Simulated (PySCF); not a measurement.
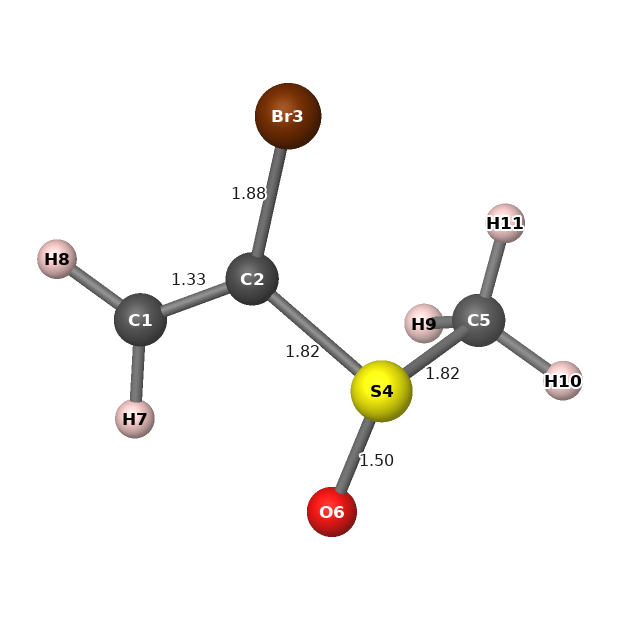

Bond lengths are marked in Å; every bond is drawn as one stick. Computed geometry: PBE0-D3(BJ)/def2-SVP optimisation. No frequency run is at hand to confirm it as a minimum.

Question: Assign a bond order to each marked bond.

Answer: C1–C2 double; C2–Br3 single; C2–S4 single; S4–C5 single; S4–O6 double.

Question: Give the structure as SMILES.

Answer: C=C(Br)[S@](C)=O

The PBE0-D3(BJ)/def2-SVP geometry optimisation behind this (11 atoms in its input) needed 30 s (wall time) on one thread (processor not recorded).
